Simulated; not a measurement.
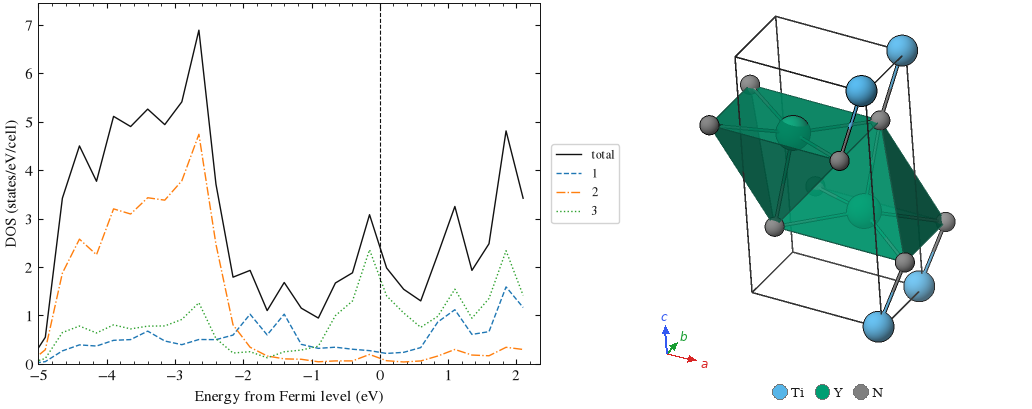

Density of states, beside the structure. Energies are counted from the Fermi level. The partial curves are projected on Löwdin-orthogonalised atomic shells.

Structure: Y2TiN2, space group P1 (No. 1), 5 atoms in the cell, a cell with substituted atoms; a = 3.73 Å, b = 3.59 Å, c = 7.44 Å, α = 71.72°, β = 73.64°, γ = 91.19°.

Computed with an electronic-structure code: DFT with PBE, PAW plane waves, spin-orbit coupling, Ueff = 3.51 eV on Ti d, 5×5×3 k mesh, 420 eV cutoff.

**Assign each number in the legend. The candidates: N 2p, Ti 3d, Y 4d.**

1 is Ti 3d; 2 is N 2p; 3 is Y 4d.

**What is the density of states at the Fermi level?**

It is a metal. The density of states at the Fermi level is about 2.5 per eV and cell (mean within 0.25 eV), or 0.51 per atom.

The run is magnetic, with a net spin moment of 1.3 μB a cell, so time reversal doesn't pair the spinor levels. The structure was built from a prototype or by substitution, so it need not be a known phase. The atoms aren't at rest in this cell (largest force 4.1 eV/Å), so the relaxed material can differ.

The run behind this (5 atoms in its input) needed 92 s on 2 threads (processor not recorded). The program was a development build.
